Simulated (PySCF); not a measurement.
## Electronic structure of CH15N2OPSi4 in real space

Input

```
{"job": {"kind": "nmr", "xc": "PBE0", "basis": "pcSseg-1"}, "charge": 0, "multiplicity": 1}
C     -0.365201    -2.808621     0.731745
N     -0.474921    -1.833518    -0.326790
Si    -0.680589    -0.143746    -0.083311
P     -2.234777     0.547512     1.406573
O     -1.129904     0.434021    -1.571845
Si    -0.933320     1.823142    -2.466128
N      0.857848     0.497227     0.425486
Si     2.258079    -0.394374    -0.174415
Si     0.980521     1.986515     1.348387
H      0.257838    -3.664224     0.424027
H      0.131707    -2.357834     1.605031
H     -1.340014    -3.203264     1.076168
H     -0.835318    -2.195994    -1.203398
H     -3.239129    -0.298021     0.843590
H     -1.834857    -0.408582     2.390977
H     -1.406634     1.544112    -3.850895
H      0.504765     2.226424    -2.499321
H     -1.738292     2.934197    -1.876730
H      2.461312    -1.690243     0.540304
H      3.461408     0.457994     0.067654
H      2.150220    -0.655589    -1.640116
H      0.459799     1.811790     2.739364
H      2.414941     2.389678     1.417800
H      0.193695     3.077852     0.695162
```

Run with:

```sh
OMP_NUM_THREADS=1 python probes_run.py task.json out
```

Geometry: PBE0-D3(BJ)/def2-SVP.

These are results of PySCF, PBE0/pcSseg-1, SCF density, gas phase, non-relativistic, not measurements.

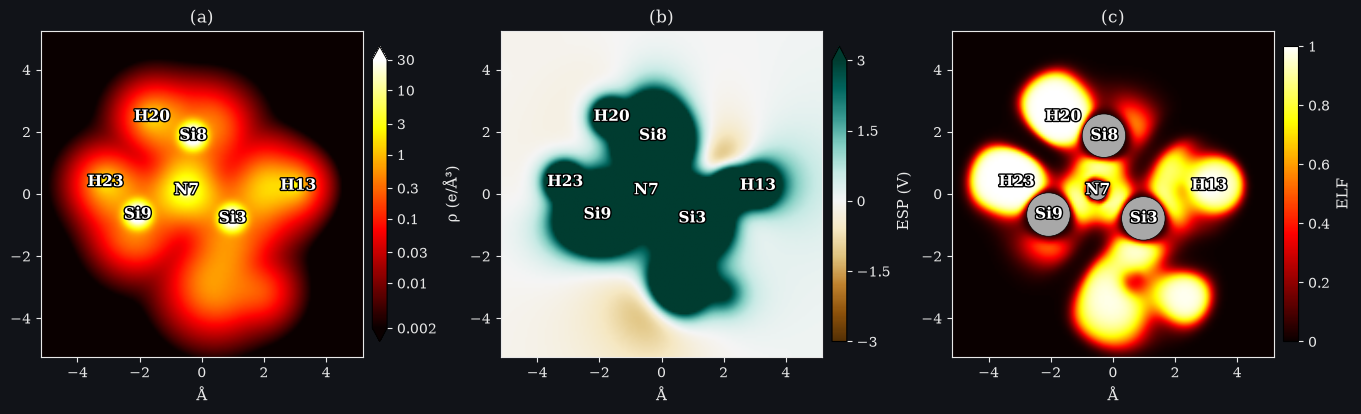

Figure 1. (a) electron density; (b) electrostatic potential; (c) electron localisation function on the plane of atoms Si8, N7 and Si9. Grey discs cover the atomic cores in the ELF map.

Question: Interpret the plot.

Answer: The section cuts through Si, N and H sites.
Si–N (1.74 Å): ρ is about 1 e/Å³ halfway; the ELF peaks at about 0.90 between the atoms (a shared but strongly polarised pair).
Si–N (1.77 Å): the density is about 0.98 e/Å³ at the midpoint; the ELF peaks at about 0.90 between the atoms (a polar covalent bond).
The ELF also peaks beside P4, away from the bonds: lone-pair regions.
In this plane, outside the dense part of the molecule, the potential is most negative (−1.1 V) near P4, which lies off the plane.

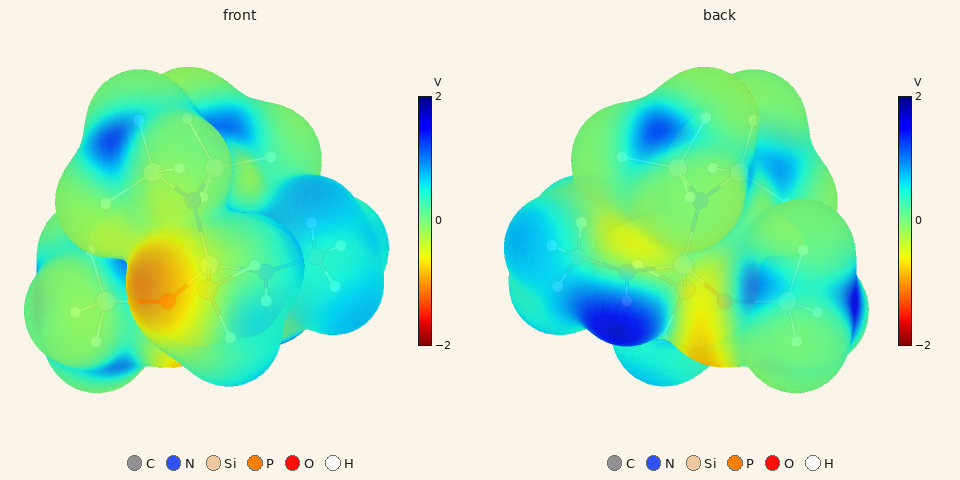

Figure 2. The molecular electrostatic potential painted on the density surface at 0.002 e/bohr³, seen from the front and from behind; the colour scale runs from red (negative) to blue (positive).

Question: Which sites attract a positive test charge, and which a negative one?

Answer: A positive charge is drawn to the negative regions and a negative charge to the positive ones. The most negative region (about −1.0 V) lies over P4, the most positive (about +1.6 V) over Si6 and H13.

Cost: the PBE0/pcSseg-1 NMR shielding run behind this (24 atoms in its input) took 2.1 min of wall time on one thread of Intel Xeon Platinum 8488C, with a peak memory of 1.4 GiB. The host was shared with other jobs, which can slow a run.
